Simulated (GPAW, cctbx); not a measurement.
# FeBi3: deformation density and structure factors from DFT

Question: by how much does bonding change the X-ray structure factors of FeBi3, how firmly does DFT give the change, and what does a routine refinement make of it?

The cell comes from substitution in a known structure type and wasn't matched to any measured phase. All numbers below are calculated.

### 1. Find the equilibrium geometry

The density hangs on the geometry, so cell and atoms are relaxed first, with the symmetry held. The cutoff is set higher than for the density because stress converges slowly with plane waves.

Settings: GPAW 26.7.0, PBE, 570 eV, 7×7×2 k-points (along the axes of the calculation cell), Fermi–Dirac width 0.1 eV, spin-polarised, BFGS to 0.03 eV/Å.

```text
cell
1.0
     3.058000000    0.000000000    0.000000000
    -1.529000000    2.648305685    0.000000000
     0.000000000    0.000000000   10.994000000
Bi Fe
3 1
Direct
0.000000000 0.000000000 0.247600000
0.000000000 0.000000000 0.752400000
0.666666667 0.333333333 0.000000000
0.666666667 0.333333333 0.500000000
```

```console
$ OMP_NUM_THREADS=1 mpirun -n 4 gpaw python run.py > gpaw.log
```

```text
BFGS:    0      -18.683535        4.078971
BFGS:    1      -19.262699        3.298130
BFGS:    2      -20.283102        1.624178
BFGS:    3      -20.778814        0.998327
...
BFGS:   10      -21.693527        0.057648
BFGS:   11      -21.695135        0.035250
BFGS:   12      -21.695323        0.027514
cell  3.4862 3.4862 10.3334  90.00 90.00 120.00
volume 108.761 A^3, largest force 0.015 eV/A, largest stress 0.16 GPa
```

The cell moved far, while the k-mesh and basis were chosen for the start, so the final shape may be somewhat biased.

After 12 steps the volume has changed by +22.2 % and the energy by -3.012 eV; the largest stress left is 0.16 GPa. It took 8.3 min on 4 cores of Arm Neoverse V1 (shared host), peak memory 1.4 GiB.

Relaxed structure: P-6m2 (no. 187), a = 3.4862 Å, b = 3.4862 Å, c = 10.3334 Å, α = 90.00°, β = 90.00°, γ = 120.00°.

```
atom  mult.    x    y       z
 Bi1      2    0    0  0.3139
 Bi2      1  2/3  1/3       0
 Fe1      1  2/3  1/3     1/2
```

### 2. Density and charge transfer

X-rays see the whole electron density, so the PAW density is rebuilt with its core regions. Subtracting spherical free atoms from the same code cancels the cores and leaves the deformation density Δρ, the part due to bonding.

Settings: PBE, 450 eV, 8×8×3 k-points (along the axes of the calculation cell), Fermi–Dirac width 0.1 eV, spin-polarised; primitive cell of 4 atoms.

```console
$ OMP_NUM_THREADS=1 mpirun -n 4 gpaw python run.py > gpaw.log
```

```text
|iter:   1|       0s |  -25.049391 | -0.16 |       |  +3.0044|
|iter:   2|       2s |  -21.790209 | -1.48 | -0.84 |  +2.8838|
|iter:   3|       4s |  -21.514192 | -2.59 | -1.30 |  +2.8799|
...
|iter:  14|      26s |  -21.562312c| -6.71 | -3.78 |  +1.9017|
|iter:  15|      28s |  -21.562306c| -7.35 | -4.11c|  +1.9002|
|iter:  16|      29s |  -21.562305c| -7.63c| -4.60c|  +1.8994|
```

```text
grid (36, 36, 108)  electrons 275.000  moved by bonding 0.560 e
deformation density beyond 0.5 A of the nuclei: max 0.177, min -0.057 e/A^3
atom        x       y       z   Voronoi charge  moment
Bi1    0.0000  0.0000  0.3139      0.105      -0.06
Bi2    0.0000  0.0000  0.6861      0.105      -0.06
Bi3    0.6667  0.3333  0.0000      0.017      -0.01
Fe4    0.6667  0.3333  0.5000     -0.228       2.12
mean inner potential of superposed free atoms 20.700 V
total magnetic moment 1.899 muB
```

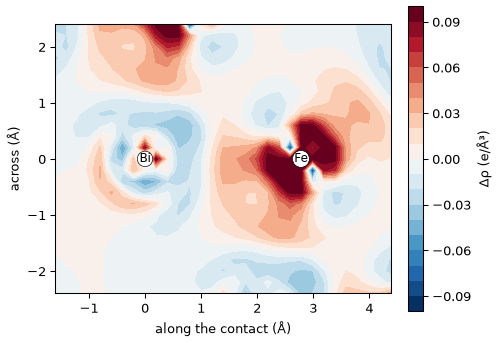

Deformation density in a plane through the shortest contact of the Bi atom at the origin; red gains electrons, blue loses them.

Fe gains most (-0.23 e) and Bi loses most (+0.08 e), in averages over each element's sites, which isn't the order of electronegativity: valence and coordination count too, and Voronoi cells cut space at the midplane whatever the atoms' sizes. Along the shortest contact from the Bi atom at the map's origin, Bi–Fe at 2.78 Å, Δρ is +0.04 e/Å³ at the midpoint; the highest value on the line, +0.17, lies at the edge of the range, 0.5 Å from Fe, and is an atomic rather than a bond feature: little piles up between the atoms. Point values carry grid noise of about 0.01 e/Å³. The cell's moment is 1.90 μB; the largest inside an atomic sphere is 2.12 μB. The run needed 16 iterations, 37 s.

### 3. From the density to structure factors

The Fourier components of Δρ, added to those of the free atoms, give the static X-ray structure factors; the Mott–Bethe relation turns them into the Fourier components V of the potential that fast electrons feel.

```text
static structure factors of the conventional cell: F in electrons, V (Mott-Bethe) in volts
   h  k  l      d  |F| table  |F| free   |F| DFT   change   |V| free  |V| DFT  change %
   0  0  1 10.3334     7.525     7.551     7.659    0.109     1.620    1.131    -30.2
   0  0  2  5.1667     6.763     6.711     6.493   -0.218     0.533    0.289    -45.9
   0  0  3  3.4445   192.420   192.306   192.066   -0.241     9.862    9.983      1.2
   1  0  0  3.0191   128.309   128.240   128.296    0.056     6.890    6.862     -0.4
   1  0  1  2.8980    93.695    93.682    93.472   -0.209     4.251    4.321      1.7
   1  0  2  2.6067   164.255   164.129   164.171    0.042     8.622    8.610     -0.1
   0  0  4  2.5833    85.890    85.787    85.747   -0.039     4.839    4.851      0.2
   1  0  3  2.2704   111.897   111.847   111.759   -0.088     5.234    5.253      0.4
   0  0  5  2.0667    72.850    72.729    72.541   -0.189     3.709    3.743      0.9
   1  0  4  1.9629    86.521    86.401    86.330   -0.071     4.177    4.188      0.3
   1  1  0  1.7431   207.341   207.223   207.335    0.111     8.679    8.664     -0.2
   0  0  6  1.7222   174.184   174.073   173.977   -0.096     7.313    7.325      0.2
   1  1  1  1.7188     3.279     3.192     3.204    0.013     0.588    0.586     -0.3
   1  0  5  1.7054   142.620   142.663   142.697    0.033     5.260    5.256     -0.1
```

The largest X-ray change is -0.24 e on 003, 0.1 % of |F|. For electrons V goes as (Z − F)/g², so a change of F counts against Z − F, which is small at low angle and wherever the atoms' terms cancel: |V| of 002 moves by -45.9 % (0.53 to 0.29 V) against -3.2 % in |F|. The last three rows still change by up to 0.10 e; the table stops while the angles are still low. The tabulated Hartree–Fock atoms differ from the free DFT atoms by up to 0.13 e, so the choice of reference atom matters too.

### 4. Which functional?

The same geometry is run with other functionals, to see whether the bonding signal is larger than the spread between approximations. Free atoms are LDA for LDA and PBE otherwise; meta-GGAs and hybrids keep PBE cores. Any other changed setting is in the row's label.

```
 run  ΔF 003 (e)  ΔF 002 (e)  ΔF 101 (e)  q(Fe) (e)  moved (e)     time
 PBE      -0.241      -0.218      -0.209     -0.228      0.560     37 s
 LDA      -0.256      -0.226      -0.215     -0.234      0.536     35 s
SCAN      -0.078      -0.161      -0.160     -0.132      0.659  1.9 min
```

At the base's settings ΔF(003) spans -0.256 to -0.078 e, a spread of 74 % of the PBE value; over the three listed reflections the spread is at most 74 %, so the sign holds and the size hangs on the functional. The magnetic state differs between the runs (cell moments PBE 1.90, LDA 1.71, SCAN 2.63 μB), and that enters the spread. Times are from shared hosts.

### 5. Refining ordinary atoms against data with bonding

Routine crystallography fits spherical atoms. To see the bias, intensities are simulated from tabulated atoms plus the DFT change ΔF, so that bonding alone can misfit (7076 reflections of the full sphere, merged to the counts below, to 0.4 Å, 1.5 % proportional noise plus counting noise, assumed isotropic U as listed, Δρ smeared by the mean U) and refined with cctbx over different ranges.

```csv
range,data,R1,GooF,U Bi1 (true 0.0029),U Bi2 (true 0.0029),U Fe1 (true 0.0045),largest shift (Å),"Δρ max, min (e/Å³)"
all data,770,0.0036,0.94,0.0029,0.0029,0.0045,0.0000,"0.57, -0.66"
"low resolution, d > 0.84",105,0.0034,1.02,0.0029,0.0029,0.0044,0.0003,"0.25, -0.48"
"high order, d < 0.75",624,0.0036,0.93,0.0029,0.0029,0.0045,0.0000,"0.60, -0.47"
"occupancies free, d > 0.7",171,0.0032,0.94,0.0028,0.0029,0.0050,0.0002,"0.25, -0.41"
```

With all data GooF is 0.94, so at this noise the bonding hardly shows; the top residual peak lies 2.13 Å from Bi and 2.30 Å from Bi. No U is off by more than 3 s.u. at low resolution. With Bi1 held at 1 and the scale free, the other occupancies refine to Bi2 1.002(0.001) and Fe1 1.012(0.004), on sites that are all full: they absorb part of the misfit, and only ratios to the fixed site mean anything.

### 6. Answer

Bonding moves 0.56 e in the primitive cell of FeBi3 and changes the structure factors of the conventional cell in the table above by at most 0.24 e (003, 0.1 %), and among reflections above 2 % of the strongest by up to 3.2 % (002). The shortest bond, Bi–Fe, has Δρ = +0.04 e/Å³ at its midpoint. At the base's settings ΔF(003) spans -0.256 to -0.078 e, a spread of 74 % of the PBE value; over the three listed reflections the spread is at most 74 %, so the sign holds and the size hangs on the functional. With all data GooF is 0.94, so at this noise the bonding hardly shows. Limits: static density, frozen cores, no spin–orbit coupling; a ferromagnetic start is the only order tried, and the real ground state may be antiferromagnetic or insulating.

[Outputs are excerpts: Python notices, other lines and further rows are left out; steps that failed or that the build refused (PBEsol, TPSS) are not shown.]

[Logs are printed without paths, hosts, clocks, repeated set-up lines and the standing remarks that a program may print on its own settings, such as how far it seeks lower states.]
